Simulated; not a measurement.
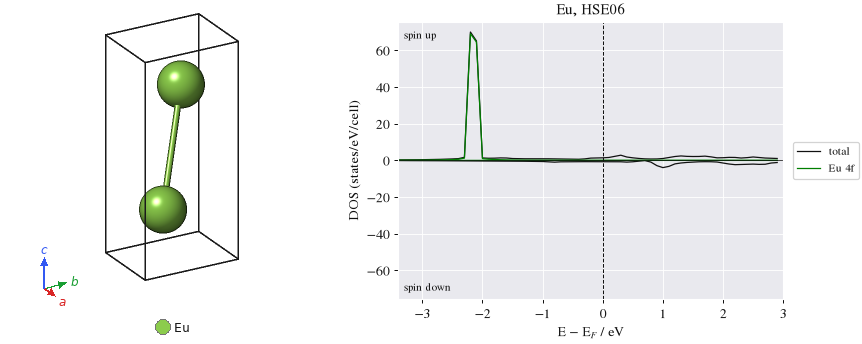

Density of states, beside the structure. Energies are counted from the Fermi level. The partial curves are projected on Löwdin-orthogonalised atomic shells. Spin-down states are drawn negative.

Calculation on Eu, space group P6_3/mmc (No. 194), 2 atoms in the cell, hcp type.

Computed with an electronic-structure code: DFT HSE06, scalar-relativistic, plane waves, PAW, spin-polarised, 6×6×4 k mesh.

Metal or insulator, and how many states lie at the Fermi level?

Answer. It is a metal. The density of states at the Fermi level isn't well fixed here: it changes fast, and within 0.3 eV it runs from 1.5 to 3.6 per eV and cell.

Which states dominate at the Fermi level?

Answer. By projected weight, the states within 0.3 eV of the Fermi level are Eu 5d (85 %) and Eu 6s (15 %).

Spin-orbit coupling is left out, which matters for Eu.

The HSE06 single point behind this (2 atoms in its input) took 6.4 min of wall time on 4 threads (processor not recorded). The program was a development build.
